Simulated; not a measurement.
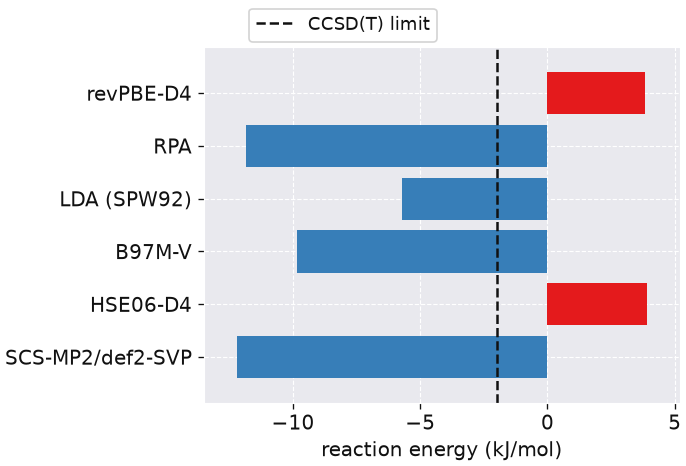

Electronic reaction energy of SiH₄TeO (O[SiH2][TeH]) + CH₅N (CN) → CH₇NOSi (CN[SiH2]O) + H₂Te ([TeH2]) (SMILES in brackets) at several levels (functionals in def2-TZVPP unless a basis is named), isolated molecules at PBE0-D4 triple-zeta geometries, minima by their frequencies, no zero-point or thermal terms. The line is frozen-core CCSD(T) at the basis limit (MP2 extrapolated from triple and quadruple zeta, plus CCSD(T) less MP2 in a smaller set). RPA holds a correlation term that converges slowly with the basis, so part of the distance to the limit is basis error. The distance of SCS-MP2/def2-SVP to the limit includes basis error. Core potentials past Kr. The limit lies 7.2 kJ/mol from CCSD(T)/def2-TZVPP, so the line itself is uncertain by a part of that.

Q: What do zero-point energy and temperature add?

A: Zero-point change −11.6 kJ/mol; at 298.15 K and 1 bar the CCSD(T) limit plus thermal terms gives an enthalpy of reaction of −13.0 and a free energy of −9.4 kJ/mol (harmonic PBE0-D4 modes, ideal gas).

Q: Give the values.

A:
```tsv
level	kJ/mol	less CCSD(T) limit
revPBE-D4	3.8	5.8
RPA	−11.8	−9.8
LDA (SPW92)	−5.7	−3.7
B97M-V	−9.9	−7.9
HSE06-D4	3.9	5.9
SCS-MP2/def2-SVP	−12.2	−10.2
CCSD(T) limit	−2.0	0.0
```

Caveats: outer-core shells are correlated without core-valence functions, which makes the correlated values less sure; spin-orbit coupling is left out, and with Te it can shift these values; one conformer of each flexible molecule.
